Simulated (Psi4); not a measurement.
**Run report: GaCl3, frequency calculation**

The run: frequency calculation of GaCl3, SMILES [Cl][Ga]([Cl])[Cl]. Method and program: BLYP/pcseg-1, RKS (Psi4 1.11).

The geometry was optimised with BLYP/pcseg-1.

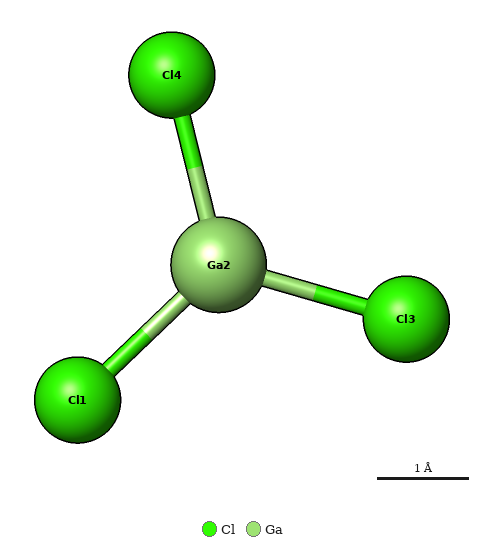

Fig. 1: The input geometry (ball-and-stick view, seen on its broad side; atoms are numbered from 1 in the order of the input). Sticks mark near contacts.

Input (run.py)
```python
import numpy as np
from ase.calculators.psi4 import Psi4
from ase.io import read
from ase.vibrations import Vibrations

a = read('cl3ga.xyz')
calc = Psi4(atoms=a, method='blyp', basis='pcseg-1', memory='1600MB', num_threads=1, charge=0, multiplicity=1, label='psi4-calc', reference='rks')
calc.psi4.set_options({'df_basis_scf': 'def2-universal-jkfit'})
a.calc = calc

vib = Vibrations(a, delta=0.02)
vib.run()
vib.summary()
```

File cl3ga.xyz
```
4
Cl3Ga
Cl     0.877968     0.432599     1.971849
Ga     0.000345     0.033848     0.030833
Cl    -0.151360    -2.002769    -0.695101
Cl    -0.729692     1.673972    -1.183373
```

Command:
```bash
python run.py
```

Output
```
gradient() will perform analytic gradient computation.

   => Loading Basis Set <=

    Name: PCSEG-1
    Role: ORBITAL
    Keyword: BASIS

         ---------------------------------------------------------
                                   SCF
                              RKS Reference
                        1 Threads,   1525 MiB Core
         ---------------------------------------------------------

  ==> Geometry <==

    Molecular point group: c1
    Full point group: C1

    Geometry (in Angstrom), charge = 0, multiplicity = 1:

       Center              X                  Y                   Z               Mass
    ------------   -----------------  -----------------  -----------------  -----------------
         CL           0.878451596548     0.398296770574     1.936816490035    34.968852682000
         GA           0.000828596548    -0.000454229426    -0.004199509965    68.925573500000
         CL          -0.150876403452    -2.037071229426    -0.730133509965    34.968852682000
         CL          -0.729208403452     1.639669770574    -1.198405509965    34.968852682000

  Running in c1 symmetry.

  Rotational constants: A =      0.06910  B =      0.06822  C =      0.03433 [cm^-1]
  Rotational constants: A =   2071.49003  B =   2045.08088  C =   1029.10336 [MHz]
  Nuclear repulsion =  509.114426450193434

  Charge       = 0
  Multiplicity = 1
  Electrons    = 82
  Nalpha       = 41
  Nbeta        = 41

  ==> Algorithm <==

  SCF Algorithm Type is DF.
  DIIS enabled.
  MOM disabled.
  Fractional occupation disabled.
  Guess Type is SAD.
  Energy threshold   = 1.00e-08
  Density threshold  = 1.00e-08
  Integral threshold = 1.00e-12

  ==> Primary Basis <==

  Basis Set: PCSEG-1
    Blend: PCSEG-1
    Number of shells: 35
    Number of basis functions: 81
    Number of Cartesian functions: 86
    Spherical Harmonics?: true
    Max angular momentum: 2

  ==> DFT Potential <==

   => LibXC <=

    Version 7.1.2

   => Composite Functional: BLYP <=

    BLYP GGA Exchange-Correlation Functional

    Deriv               =              1
    GGA                 =           TRUE
    Meta                =          FALSE

    Exchange Hybrid     =          FALSE
    MP2 Hybrid          =          FALSE

   => Exchange Functionals <=

    1.0000     XC_GGA_X_B88

   => Correlation Functionals <=

    1.0000     XC_GGA_C_LYP

   => LibXC Density Thresholds  <==

    XC_GGA_C_LYP:  1.00E-14
    XC_GGA_X_B88:  1.00E-15

   => Molecular Quadrature <=

    Radial Scheme          =       TREUTLER
    Pruning Scheme         =           NONE
    Nuclear Scheme         =       TREUTLER

    Blocking Scheme        =         OCTREE
    BS radius alpha        =              1
    Pruning alpha          =              1
    Radial Points          =             75
    Spherical Points       =            302
    Total Points           =          85079
    Total Blocks           =            741
    Max Points             =            255
    Max Functions          =             74
    Weights Tolerance      =       1.00E-15

   => Loading Basis Set <=

    Name: DEF2-UNIVERSAL-JKFIT
    Role: JKFIT
    Keyword: DF_BASIS_SCF

  ==> Integral Setup <==

  DFHelper Memory: AOs need 0.035 GiB; user supplied 0.973 GiB.
  SCF_SUBTYPE=INCORE selected. In-core MEM_DF algorithm will be used.
  Using in-core AOs.

  ==> MemDFJK: Density-Fitted J/K Matrices <==

    J tasked:                   Yes
    K tasked:                    No
    wK tasked:                   No
    Memory [MiB]:               996
    Algorithm:                 Core
    Schwarz Cutoff:           1E-12
    Mask sparsity (%):       4.2372
    Fitting Condition:        1E-10

   => Auxiliary Basis Set <=

  Basis Set: DEF2-UNIVERSAL-JKFIT
    Blend: DEF2-UNIVERSAL-JKFIT
    Number of shells: 174
    Number of basis functions: 650
    Number of Cartesian functions: 836
    Spherical Harmonics?: true
    Max angular momentum: 5

  Cached 100.0% of DFT collocation blocks in 0.145 [GiB].

  Minimum eigenvalue in the overlap matrix is 1.9807470793E-02.
  Reciprocal condition number of the overlap matrix is 5.5848370957E-03.
    Using symmetric orthogonalization.

  ==> Pre-Iterations <==

  SCF Guess: Superposition of Atomic Densities via on-the-fly atomic UHF (no occupation information).

   -------------------------
    Irrep   Nso     Nmo
   -------------------------
     A         81      81
   -------------------------
    Total      81      81
   -------------------------

  ==> Iterations <==

                           Total Energy        Delta E     RMS |[F,P]|

   @DF-RKS iter SAD: -3301.94662919905659   -3.30195e+03   0.00000e+00
   @DF-RKS iter   1: -3304.62393327226573   -2.67730e+00   1.36212e-02 ADIIS/DIIS
   @DF-RKS iter   2: -3302.91525159554976    1.70868e+00   3.46303e-02 ADIIS/DIIS
   @DF-RKS iter   3: -3305.35554991045865   -2.44030e+00   4.10293e-03 ADIIS/DIIS
   @DF-RKS iter   4: -3305.40847466257128   -5.29248e-02   2.63541e-03 ADIIS/DIIS
   @DF-RKS iter   5: -3305.43921743740293   -3.07428e-02   2.34742e-04 ADIIS/DIIS
   @DF-RKS iter   6: -3305.43941940829791   -2.01971e-04   9.86961e-05 DIIS
   @DF-RKS iter   7: -3305.43945772425468   -3.83160e-05   9.61607e-06 DIIS
   @DF-RKS iter   8: -3305.43945786095946   -1.36705e-07   8.49138e-06 DIIS
   @DF-RKS iter   9: -3305.43945820995168   -3.48992e-07   1.60215e-07 DIIS
   @DF-RKS iter  10: -3305.43945821007082   -1.19144e-10   2.74869e-08 DIIS
   @DF-RKS iter  11: -3305.43945821007901   -8.18545e-12   1.49762e-08 DIIS
   @DF-RKS iter  12: -3305.43945821007719    1.81899e-12   3.67725e-09 DIIS
  Energy and wave function converged.

  ==> Post-Iterations <==

   Electrons on quadrature grid:
      Ntotal   =   81.9999905340 ; deviation = -9.466e-06

    Orbital Energies [Eh]
    ---------------------

    Doubly Occupied:

       1A   -371.026310     2A   -100.731060     3A   -100.730479
       4A   -100.729932     5A    -45.366551     6A    -40.245312
       7A    -40.242040     8A    -40.242014     9A     -9.185098
      10A     -9.184311    11A     -9.183787    12A     -7.020017
      13A     -7.019288    14A     -7.018778    15A     -7.012917
      16A     -7.012122    17A     -7.011753    18A     -7.011588
      19A     -7.010985    20A     -7.010450    21A     -5.338337
      22A     -3.691613    23A     -3.685261    24A     -3.685223
      25A     -0.837014    26A     -0.834890    27A     -0.834439
      28A     -0.827599    29A     -0.827496    30A     -0.757504
      31A     -0.739863    32A     -0.739041    33A     -0.446996
      34A     -0.363392    35A     -0.362650    36A     -0.324785
      37A     -0.303922    38A     -0.303153    39A     -0.302763
      40A     -0.301905    41A     -0.291070

    Virtual:

      42A     -0.127925    43A     -0.091979    44A      0.024856
      45A      0.026101    46A      0.079109    47A      0.148927
      48A      0.149369    49A      0.202209    50A      0.202839
      51A      0.203364    52A      0.207686    53A      0.238350
      54A      0.238890    55A      0.333379    56A      0.334872
      57A      0.340223    58A      0.341122    59A      0.354137
      60A      0.398448    61A      0.405885    62A      0.474697
      63A      0.477306    64A      0.631976    65A      0.636414
      66A      0.637544    67A      0.643916    68A      0.657161
      69A      0.657906    70A      0.661425    71A      0.677309
      72A      0.677947    73A      0.702167    74A      0.707055
      75A      0.794968    76A      0.796403    77A      0.893222
      78A      0.895404    79A      0.940709    80A      0.996178
      81A      0.997300

    Final Occupation by Irrep:
              A
    DOCC [    41 ]
    NA   [    41 ]
    NB   [    41 ]

  @DF-RKS Final Energy: -3305.43945821007719

   => Energetics <=

    Nuclear Repulsion Energy =            509.1144264501934344
    One-Electron Energy =               -5604.3492914996058971
    Two-Electron Energy =                1949.7038297643694023
    DFT Exchange-Correlation Energy =    -159.9084229250343014
    Empirical Dispersion Energy =           0.0000000000000000
    VV10 Nonlocal Energy =                  0.0000000000000000
    Total Energy =                      -3305.4394582100771913

Computation Completed

Properties will be evaluated at   0.000000,   0.000000,   0.000000 [a0]

Properties computed using the SCF density matrix

 Multipole Moments:

 ------------------------------------------------------------------------------------
     Multipole            Electronic (a.u.)      Nuclear  (a.u.)        Total (a.u.)
 ------------------------------------------------------------------------------------

 L = 1.  Multiply by 2.5417464519 to convert [e a0] to [Debye]
 Dipole X            :         -0.0002018           -0.0039270           -0.0041288
 Dipole Y            :          0.0060453            0.0021528            0.0081980
 Dipole Z            :         -0.0393956            0.0199029           -0.0194927
 Magnitude           :                                                    0.0215458

 ------------------------------------------------------------------------------------

	total time  =          2 seconds =       0.03 minutes

         ------------------------------------------------------------
                                   SCF GRAD
         ------------------------------------------------------------

  ==> Geometry <==

    Molecular point group: c1
    Full point group: C1

    Geometry (in Angstrom), charge = 0, multiplicity = 1:

       Center              X                  Y                   Z               Mass
    ------------   -----------------  -----------------  -----------------  -----------------
         CL           0.878451596548     0.398296770574     1.936816490035    34.968852682000
         GA           0.000828596548    -0.000454229426    -0.004199509965    68.925573500000
         CL          -0.150876403452    -2.037071229426    -0.730133509965    34.968852682000
         CL          -0.729208403452     1.639669770574    -1.198405509965    34.968852682000

  Nuclear repulsion =  509.114426450193434

  ==> Basis Set <==

  Basis Set: PCSEG-1
    Blend: PCSEG-1
    Number of shells: 35
    Number of basis functions: 81
    Number of Cartesian functions: 86
    Spherical Harmonics?: true
    Max angular momentum: 2

  ==> DFJKGrad: Density-Fitted SCF Gradients <==

    Gradient:                    1
    J tasked:                  Yes
    K tasked:                   No
    wK tasked:                  No
    Integrals threads:           1
    Memory [MiB]:             1144
    Schwarz Cutoff:          1E-12
    Fitting Condition:       1E-10

   => Auxiliary Basis Set <=

  Basis Set: DEF2-UNIVERSAL-JKFIT
    Blend: DEF2-UNIVERSAL-JKFIT
    Number of shells: 174
    Number of basis functions: 650
    Number of Cartesian functions: 836
    Spherical Harmonics?: true
    Max angular momentum: 5

  ==> DFT Potential <==

   => LibXC <=

    Version 7.1.2

   => Composite Functional: BLYP <=

    BLYP GGA Exchange-Correlation Functional

    Deriv               =              1
    GGA                 =           TRUE
    Meta                =          FALSE

    Exchange Hybrid     =          FALSE
    MP2 Hybrid          =          FALSE

   => Exchange Functionals <=

    1.0000     XC_GGA_X_B88

   => Correlation Functionals <=

    1.0000     XC_GGA_C_LYP

   => LibXC Density Thresholds  <==

    XC_GGA_C_LYP:  1.00E-14
    XC_GGA_X_B88:  1.00E-15

   => Molecular Quadrature <=

    Radial Scheme          =       TREUTLER
    Pruning Scheme         =           NONE
    Nuclear Scheme         =       TREUTLER

    Blocking Scheme        =         OCTREE
    BS radius alpha        =              1
    Pruning alpha          =              1
    Radial Points          =             75
    Spherical Points       =            302
    Total Points           =          85079
    Total Blocks           =            741
    Max Points             =            255
    Max Functions          =             74
    Weights Tolerance      =       1.00E-15

  -Total Gradient:
     Atom            X                  Y                   Z
    ------   -----------------  -----------------  -----------------
       1       -0.000069488136     0.000363789302     0.000123509070
       2       -0.000807795250     0.002157348187    -0.001732954387
       3       -0.000042954643    -0.000045556420     0.000053195861
       4        0.001200537603    -0.002451467370     0.002143824089

	total time  =          0 seconds =       0.00 minutes
```

Standard output
```
---------------------
  #    meV     cm^-1
---------------------
  0    9.2i     73.8i
  1    5.2i     42.2i
  2    1.6i     12.9i
  3    2.2      17.9
  4    4.3      34.4
  5    7.7      62.3
  6   14.7     118.2
  7   15.7     126.2
  8   16.1     129.9
  9   42.2     340.5
 10   52.6     424.1
 11   53.2     429.3
---------------------
Zero-point energy: 0.104 eV
```

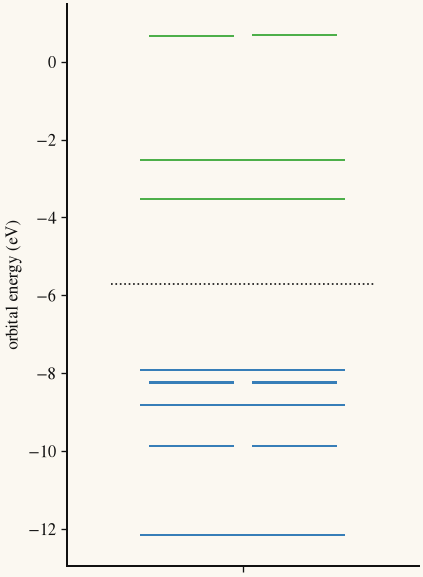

Fig. 2: Orbital energies near the frontier; the dotted line parts filled from empty levels, and levels within 0.02 eV of each other stand side by side. Highest filled −7.92 eV, lowest empty −3.52 eV, 4.40 eV apart.

Summary

- outcome: converged
- total energy: −3305.439507 hartree
- basis functions: 81
- HOMO: −7.92 eV
- LUMO: −3.52 eV
- dipole moment: 0.01 D
- hardware: 1 thread of Intel Xeon (Granite Rapids), 64 GiB of memory available, shared host
- wall time: 63 s
- peak memory: 0.77 GiB
